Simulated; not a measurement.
# MoS2 sheet: levels of theory, part 2 of 2

Aim: for MoS2 sheet, compare levels of theory; the runs are relaxing the atoms and single point.

unnamed code; DFT PBE+D3(BJ), scalar-relativistic, plane waves, PAW, and further levels as typed in the inputs. Earlier steps stand in the parts before.

## (5) Single point: HSE06, no spin, mesh 6×6×1

It takes the final geometry of step 2.

input.yaml

```yaml
crystal:
  lattice:
    - [3.16, 0.0, 0.0]
    - [-1.58, 2.736640276, 0.0]
    - [0.0, 0.0, 30.0600000012]
  atoms:
    - { symbol: S, position: [0.6666666667, 0.3333333333, 0.2993807311] }
    - { symbol: Mo, position: [0.3333333333, 0.6666666667, 0.3514637392] }
    - { symbol: S, position: [0.6666666667, 0.3333333333, 0.4035467473] }
  periodic: [true, true, false]
scf:
  occupations: { method: gaussian, width: 0.01 }
  n_extra_bands: 8
output:
  eigenvalues: true
  eigenstates:
    kpoints:
      - [0.333333, 0.333333, 0.0]
      - [0.0, 0.0, 0.0]
      - [0.166667, 0.166667, 0.0]
      - [0.175, 0.175, 0.0]
      - [0.183333, 0.183333, 0.0]
    top_band: c8
    e_range: [-2.5, 3]
  write_density: true
  write_potential: true
  elf: true
  volumetric_format: npy
kpoints:
  mp_grid: { grid: [6, 6, 1] }
hamiltonian:
  xc: hse06
```

Started as:

```bash
$ dft run input.yaml --threads 4 --pin off --max-ram 14336MiB --backend cpu --events-out ev --progress --plain --runs-dir out
```

Log:

```text
Warning: RAYON_NUM_THREADS=4 ignored (pool sized by the plan → 4); use --threads N
scf.n_extra_bands = 8 over 13 filled bands (N_el = 26.0): the run solves 21 bands
Engine: dft, x86_64-unknown-linux-gnu
Pseudopotentials: kind: paw
Pseudopotential: S, paw, valence charge 6, recommended cutoff 420 eV (normal), S.paw
Pseudopotential: Mo, paw, valence charge 14, recommended cutoff 420 eV (normal), Mo.paw
Functional definition: HSE06
  parameter a = 0.25
  parameter omega = 0.11/bohr
  exchange = pbe_x - a*pbe_x_sr(omega) + a*exact_x_sr(omega)
  correlation = pbe_c
Crystal: 3 atoms, lattice volume = 259.952 Å³
Basis set: ecut = 420 eV, 5009 PW (Γ)
Bands: 21, of which v1, the nominal top of the filled ones, is band 13 counted from 1 (12 counted from 0)
Symmetry: 12 space group operations
Space group: P-6m2 (ITA 187), of the structure as read, at distance tolerance 6.4e-5 Å
k-points: 7 of 36 (time reversal used)
Non-local potential: S, projectors of the file, l = 0: 2, l = 1: 2, l = 2: 2
Non-local potential: Mo, projectors of the file, l = 0: 3, l = 1: 2, l = 2: 2, l = 3: 1
PAW form: soft (Blöchl's): semilocal exchange-correlation on the pseudo side does not see the compensation charge
PAW frozen core: S, regenerated for the run's functional, and the local potential with it (the file was generated under x = pbe(κ = 0.804, μ = 0.2195149727645171), c = pbe(β = 0.06672455060314922))
PAW frozen core: Mo, regenerated for the run's functional, and the local potential with it (the file was generated under x = pbe(κ = 0.804, μ = 0.2195149727645171), c = pbe(β = 0.06672455060314922))
PAW one-centre angular grid: S, 110 points (default); XC on 64 Gauss nodes
PAW one-centre angular grid: Mo, 590 points (default); XC on 64 Gauss nodes
Initial density: superposition of atomic densities (neutral atoms: chi_scale 0, normalization atom), corrected by the library's trained network
Initial wavefunctions: pseudopotential atomic-orbital guess
Functional: x = pbe(κ = 0.804, μ = 0.2195149727645171), c = pbe(β = 0.06672455060314922), warm-up for x = pbe(κ = 0.804, μ = 0.2195149727645171) + 0.25 (exact − pbe) at short range (hse, ω = 0.20786987370883472 Å⁻¹), c = pbe(β = 0.06672455060314922); HSE06 as pw.x's `hse` composes it (authors' and Libxc's form: `xc: wpbeh`)
SCF iter   1: F=—  HF=-6762.797591 eV  |F-HF|=—  |Δ(HF+E_count)|=         —  Δρ=2.55e-3  dr2=5.67e-3  ethr=1.77e-3  ⟨swp⟩=15.6  Hψ=913  notcnv=0
preconditioner: auto → none  [insulator: Δε(μ)=1.759 eV  Ē_g=10.425 eV  σ=0.010 eV  W_gap=1.00  n_scr=16 (ndim 8)  ℏωp=9.8 eV  f_vac=0.766  D(μ)=0.00/eV (n_scr^D=0)]
SCF iter   2: F=—  HF=-6762.805101 eV  |F-HF|=—  |Δ(HF+E_count)|=   7.51e-3  Δρ=1.57e-3  dr2=7.84e-3  ethr=2.18e-5  ⟨swp⟩=7.4  Hψ=545  notcnv=0  defer=5
SCF iter   3: F=—  HF=-6762.807106 eV  |F-HF|=—  |Δ(HF+E_count)|=   2.00e-3  Δρ=1.41e-3  dr2=1.10e-2  ethr=2.18e-5  ⟨swp⟩=6.4  Hψ=449  notcnv=0  defer=3
iter 4 solved again at ethr=8.49e-7 eV; its pass at ethr=2.18e-5 eV (dr2=2.21e-4 eV) is discarded
SCF iter   4: F=-6762.806953 eV  HF=-6762.806382 eV  |F-HF|=5.71e-4  |Δ(HF+E_count)|=   7.24e-4  Δρ=5.87e-4  dr2=2.08e-4  ethr=8.49e-7  ⟨swp⟩=3.7  Hψ=686  notcnv=0  defer=1
SCF 1 stopped early in 4 iterations: F = -6762.806953 eV  dr2 = 2.08e-4
Initial density: handed on by an earlier stage of this run
Initial wavefunctions: those handed on with the density
Functional: x = pbe(κ = 0.804, μ = 0.2195149727645171) + 0.25 (exact − pbe) at short range (hse, ω = 0.20786987370883472 Å⁻¹), c = pbe(β = 0.06672455060314922); HSE06 as pw.x's `hse` composes it (authors' and Libxc's form: `xc: wpbeh`)
Exchange kernel: α = 0.2500, screened, ω = 0.2079 Å⁻¹, Wigner–Seitz truncation, v(0) = 1044.3102 eV·Å³, q-mesh 6×6×1, nearest image of the exchange supercell L = 18.96 Å, pair-density grid 20×20×216, without the augmentation charges, whose exchange is taken in its separable form by FFT convolution over the k-point mesh (the finest that the files' search goes to), smooth part of the exact exchange by density-matrix convolution
Frozen-core exchange: fock
SCF iter   1: F=—  HF=-6765.847912 eV  |F-HF|=—  |Δ(HF+E_count)|=         —  Δρ=5.51e-3  dr2=1.59e-1  ethr=7.99e-6  ⟨swp⟩=14.3  Hψ=795  notcnv=0
preconditioner: auto → none  [insulator: Δε(μ)=2.276 eV  Ē_g=11.837 eV  σ=0.010 eV  W_gap=1.00  n_scr=16 (ndim 8)  ℏωp=9.8 eV  f_vac=0.766  D(μ)=0.00/eV (n_scr^D=0)]
SCF iter   2: F=—  HF=-6765.890333 eV  |F-HF|=—  |Δ(HF+E_count)|=   4.24e-2  Δρ=7.35e-3  dr2=4.69e-1  ethr=7.99e-6  ⟨swp⟩=8.4  Hψ=667  notcnv=0  defer=8  recentre
SCF iter   3: F=—  HF=-6765.819995 eV  |F-HF|=—  |Δ(HF+E_count)|=   7.03e-2  Δρ=1.84e-3  dr2=1.20e-2  ethr=7.99e-6  ⟨swp⟩=7.1  Hψ=624  notcnv=0  defer=8
SCF iter   4: F=—  HF=-6765.824165 eV  |F-HF|=—  |Δ(HF+E_count)|=   4.17e-3  Δρ=8.28e-4  dr2=2.40e-3  ethr=7.99e-6  ⟨swp⟩=5.9  Hψ=468  notcnv=0  defer=2
SCF iter   5: F=—  HF=-6765.823719 eV  |F-HF|=—  |Δ(HF+E_count)|=   4.46e-4  Δρ=2.40e-4  dr2=1.28e-4  ethr=7.99e-6  ⟨swp⟩=4.9  Hψ=367  notcnv=0  defer=5
SCF iter   6: F=—  HF=-6765.824065 eV  |F-HF|=—  |Δ(HF+E_count)|=   3.45e-4  Δρ=1.98e-4  dr2=2.75e-4  ethr=2.18e-7  ⟨swp⟩=5.6  Hψ=404  notcnv=0  defer=3
SCF iter   7: F=-6765.824019 eV  HF=-6765.824019 eV  |F-HF|=1.79e-7  |Δ(HF+E_count)|=   4.59e-5  Δρ=1.05e-5  dr2=8.22e-7  ethr=2.18e-7  ⟨swp⟩=3.3  Hψ=287  notcnv=0  defer=3
SCF 2 stopped early in 7 iterations: F = -6765.824019 eV  dr2 = 8.22e-7
hybrid outer 1: dexx = +7.895e-3 eV, tail = 1.11e-5 eV
Exchange kernel: α = 0.2500, screened, ω = 0.2079 Å⁻¹, Wigner–Seitz truncation, v(0) = 1044.3102 eV·Å³, q-mesh 6×6×1, nearest image of the exchange supercell L = 18.96 Å, pair-density grid 20×20×216, without the augmentation charges, whose exchange is taken in its separable form by FFT convolution over the k-point mesh (the finest that the files' search goes to), smooth part of the exact exchange by density-matrix convolution
Frozen-core exchange: fock
SCF iter   1: F=—  HF=-6765.824019 eV  |F-HF|=—  |Δ(HF+E_count)|=         —  Δρ=2.04e-5  dr2=7.56e-7  ethr=2.13e-7  ⟨swp⟩=8.3  Hψ=455  notcnv=0
preconditioner: auto → none  [insulator: Δε(μ)=2.232 eV  Ē_g=11.853 eV  σ=0.010 eV  W_gap=1.00  n_scr=16 (ndim 8)  ℏωp=9.8 eV  f_vac=0.767  D(μ)=0.00/eV (n_scr^D=0)]
iter 2 solved again at ethr=1.34e-10 eV; its pass at ethr=2.05e-9 eV (dr2=3.50e-8 eV) is discarded
SCF iter   2: F=-6765.824019 eV  HF=-6765.824019 eV  |F-HF|=1.32e-9  |Δ(HF+E_count)|=   7.63e-8  Δρ=7.88e-6  dr2=6.21e-8  ethr=1.34e-10  ⟨swp⟩=2.9  Hψ=553  notcnv=0
SCF 3 converged in 2 iterations: F = -6765.824019 eV  dr2 = 6.21e-8
hybrid outer 2: dexx = +2.247e-7 eV, tail = 1.34e-7 eV, Δε = 1.13e-3 eV (about 1.26e-4 eV left of the loop's levels)
NSCF: frozen V_eff on 5 k-points
WARN: The output density's exchange-correlation potential varies sharply where the density is thin. Do not read a vacuum level from v_tot or v_xc, or from such a field of the output density. On a cell that repeats whose density bears no net charge and no dipole along the vacuum's axis use v_es (v_loc + v_h of the components); under efield.dipole_correction with no amplitude use v_es + v_field, which holds any external_charges[].barrier, or the levels of the report's work_function block, which leave it out; under a non-zero efield.amplitude the vacuum is tilted and has no level; on a cell that repeats and bears such a dipole with no correction it is tilted too, and efield.dipole_correction with no amplitude gives each side of its ramp a level where efield: is served; in a cell that repeats whose density bears a net charge (total_charge, or a fill off its count) it is curved and has none; of a slab under crystal.periodic whose density bears no net charge use v_es, which has a level on each side, short of where the two are joined; of another it falls or rises all the way out and has none; of a slab beside external_charges read slab_vacuum_level instead, which it has where they leave it neutral. The grid or the basis barely resolves most such structure, and the values can differ between equally converged runs; as a rule a tighter scf.convergence.dr2_threshold does not remove it. Where the density itself ripples (under the LDA too) a higher basis.ecutwfc lessens it. The files hold the spikes' plane waves up to the density's cutoff. Files: v_tot_of_output_density and the like, and their columns of v_z.tsv (output.write_potential); v_xc_of_output_density and the like, and their columns of v_comp_z.tsv (output.write_potential_components). Measured: with its Gaussian average of σ = 0.25 Å subtracted twice, the exchange-correlation potential is over 0.1 eV at 647 of the grid points where the equally averaged density (valence and model cores) is under 1e-3 e/Å³, and 0.443 eV at the most among them, at an averaged density of 7.3e-4 e/Å³. The input density's (outcome.potential() and, of a run that writes arrays, v_tot and v_xc) is over 0.1 eV, so measured, at 652 points of its own thin density, 0.444 eV at the most. See output.write_potential in the manual, Limitations
hybrid SCF converged: 2 outer / 9 inner (+4 warm-up), last move |dexx| = 2.25e-7 eV, tail = 1.34e-7 eV
Stability not checked: this state was not tested for a lower state beside it, because the functional holds exact exchange (a hybrid, or Hartree-Fock), whose exchange loop this test does not read (fock_operator; see scf.lower_state_search)
Free energy (F): -6765.824019 eV
Frozen-core exchange: fock
Harris-Foulkes:  -6765.824019 eV  (|F-HF|=1.32e-9)
Internal energy: -6765.824019 eV  (E = F + TS)
E sigma→0 (E₀):  -6765.824019 eV
Fermi energy:    -5.241130 eV
--- Per-component energies (eV) ---
  E_band       = -622.595620
  E_kinetic    = 653.719062
  E_local      = -44818.808273  (includes V_loc(G=0)·N_el)
  E_nonlocal   = 196.946509
  E_hartree    = 21971.714527
  E_xc         = -303.415633
  E_vxc        = -323.032808  (∫ρ·V_xc dr)
  E_exx        = -64.395557  (= α·E_x^exact, valence–valence)
  E_paw        = -4413.874655  (= ΣΔE_a)
  E_vpaw       = -146.065988  (= ΣTr[D̂ρ^β])
  E_aug_tail   = 0.000040  (compensation charges beyond the density's cutoff)
  E_ewald      = 20012.915902
  E_core_change = -0.625942  (= ΣΔE_core)
  E_smearing   = -0.000000  (= −TS)
  E_closure    = 0.000000  (closes the sum)
  Σ components = -6765.824019   (vs F -6765.824019, Δ=0.00e0)
--- Band table (eV; the first three rows and the last of 7) ---
  k-point 0: bands = ["-71.2156", "-43.9609", "-43.6841", "-43.6841", "-22.1292", "-20.6719", "-12.8030", "-9.3610", "-9.3610", "-8.5289", "-8.0138", "-8.0138", "-6.4727", "-2.7964", "-2.7964", "-2.5614", "-2.5614", "-0.3563", "-0.2593", "0.5712", "0.6893"]
  k-point 1: bands = ["-71.2033", "-43.9368", "-43.8078", "-43.7123", "-21.6793", "-20.4893", "-12.3224", "-10.2206", "-9.7095", "-8.8913", "-8.6494", "-7.6981", "-6.7861", "-3.3919", "-3.0080", "-2.9885", "-2.1229", "0.2424", "0.2939", "1.1900", "1.2376"]
  k-point 2: bands = ["-71.1786", "-44.0485", "-43.8880", "-43.7681", "-20.6321", "-20.0713", "-12.3456", "-11.1389", "-10.8525", "-9.5798", "-8.3431", "-7.9334", "-7.5293", "-3.4509", "-3.3615", "-2.1024", "-1.2979", "1.5739", "1.7374", "2.5306", "2.6621"]
  k-point 6: bands = ["-71.1600", "-44.0371", "-44.0011", "-43.8514", "-19.6719", "-19.6415", "-12.5139", "-11.6616", "-10.9819", "-10.4703", "-9.6958", "-8.9558", "-6.3570", "-4.1254", "-2.5198", "-1.9545", "-0.3619", "1.8077", "2.1887", "4.1427", "5.0902"]
  the weakly bound empty levels are not read free of the cell's end (exact_exchange)
```

Run time: 85 s. Hardware: 4 threads of AMD EPYC 7R43 (Zen 3), shared host; peak memory 3 GiB.

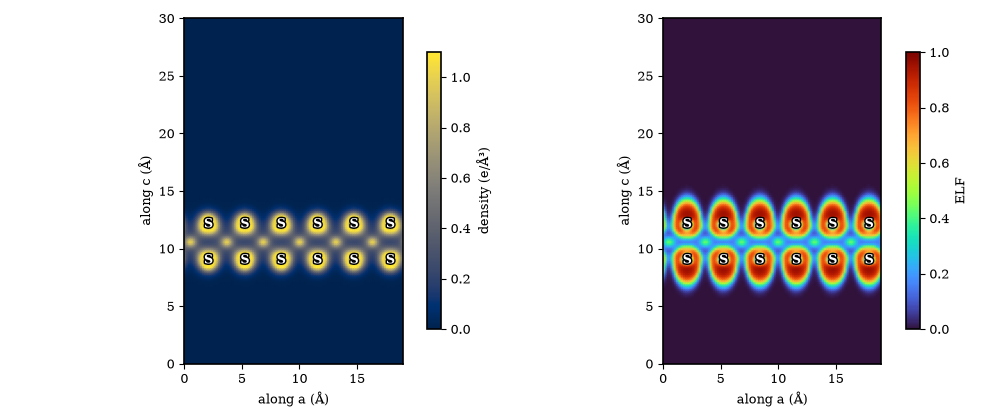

Density (left) and ELF (right) in a lattice plane of the grid's cell (edges 3.16 and 30.06 Å, at 0.333 of the third edge), which holds S. Only atoms in the plane are labelled; the density scale stops at 1.10 e/Å³. Both are smooth fields of the valence electrons: close to the nuclei they are not physical.

Maxima of ELF outside the ion cores: 0.96 beside S, off the lines to its neighbours, 0.8 Å from S; 0.87 on the S–Mo line, 0.8 Å from S; 0.49 between the atoms, 1.8 Å from Mo.

## (6) Single point: HSE06 with spin-orbit coupling

It takes the final geometry of step 2.

Edit input.yaml of step 5 so:

```diff
@@ -24,6 +24,2 @@
     e_range: [-2.5, 3]
-  write_density: true
-  write_potential: true
-  elf: true
-  volumetric_format: npy
 kpoints:
@@ -32 +28,5 @@
   xc: hse06
+  pseudopotentials: { kind: paw_fr }
+magnetization:
+  noncollinear: true
+  spin_orbit: true
```

Started as:

```bash
$ dft run input.yaml --threads 4 --pin off --max-ram 14336MiB --backend cpu --events-out ev --progress --plain --runs-dir out
```

Log (excerpt; [...] marks lines left out):

```text
Warning: RAYON_NUM_THREADS=4 ignored (pool sized by the plan → 4); use --threads N
scf.n_extra_bands = 8 over 26 filled bands (N_el = 26.0): the run solves 34 bands
[...]
Pseudopotentials: kind: paw_fr
Pseudopotential: S, paw_fr, valence charge 6, recommended cutoff 420 eV (normal), S.paw#standard-fr
Pseudopotential: Mo, paw_fr, valence charge 14, recommended cutoff 420 eV (normal), Mo.paw#standard-fr
[... 1 set-up line as earlier in the session ...]
[...]
non-collinear run that drives no moment, with spin-orbit: no starting moment large enough to seed its density (crystal.atoms[].spin), no starting occupations that ask for one, no magnetisation constraint and no magnetic field, so the semilocal B_xc is pinned to zero
Crystal: 3 atoms, lattice volume = 259.952 Å³
Basis set: ecut = 420 eV, 5009 PW (Γ)
Bands: 34, of which v1, the nominal top of the filled ones, is band 26 counted from 1 (25 counted from 0)
[...]
SCF iter   5: F=-6764.740085 eV  HF=-6764.740085 eV  |F-HF|=2.50e-9  |Δ(HF+E_count)|=   2.28e-8  Δρ=8.78e-7  dr2=4.64e-8  dr2_m=0.00e0 (ungated)  ethr=1.15e-11  |M|=0.00e0 ∫|m|=0.00e0 μB  |m|>n=0.0e0 m-floor=0.0e0 τ_xc=0.0e0  ⟨swp⟩=4.0  Hψ=1076  notcnv=0
[...]
hybrid outer 2: dexx = +3.075e-7 eV, tail = 9.90e-8 eV, Δε = 1.78e-3 eV (about 1.65e-4 eV left of the loop's levels)
NSCF: frozen V_eff on 5 k-points
hybrid SCF converged: 2 outer / 11 inner (+7 warm-up), last move |dexx| = 3.08e-7 eV, tail = 9.90e-8 eV
Magnetization: |M| = 0.0000 μB,  M = (+0.0000, +0.0000, +0.0000) μB
Absolute magnetization: 0.0000 μB (∫|m|)
  site 0: m = (+0.0000, +0.0000, +0.0000) μB, |m| = 0.0000 μB  (R = 0.99 Å)
  site 1: m = (+0.0000, +0.0000, +0.0000) μB, |m| = 0.0000 μB  (R = 0.99 Å)
  site 2: m = (+0.0000, +0.0000, +0.0000) μB, |m| = 0.0000 μB  (R = 0.99 Å)
Free energy (F): -6764.740085 eV
Frozen-core exchange: fock
[...]
E sigma→0 (E₀):  -6764.740085 eV
Fermi energy:    -5.198566 eV
[...]
--- Band table (eV; the first three rows and the last of 7) ---
[...]
  the weakly bound empty levels are not read free of the cell's end (exact_exchange)
```

Wall time 4.7 min (4 threads of AMD EPYC 7R43 (Zen 3), shared host); peak memory 7.4 GiB.

## (7) Summary of results

This closing draws on all 2 parts.

```
step                           level   k mesh  energy (eV)  gap on the mesh (eV)     time
   2                      PBE+D3(BJ)  12×12×1    -6763.764                  1.76    6.6 s
   3                             PBE  12×12×1    -6762.810                  1.76    5.3 s
   4    PBE with spin-orbit coupling  12×12×1    -6763.988                  1.68     22 s
   5                           HSE06    6×6×1    -6765.824                  2.23     85 s
   6  HSE06 with spin-orbit coupling    6×6×1    -6764.740                  2.13  4.7 min
```

Totals of different systems or levels have different zeros; only balanced differences at one level mean anything.

The rows set the runs side by side; convergence of the settings was not tested in this session.
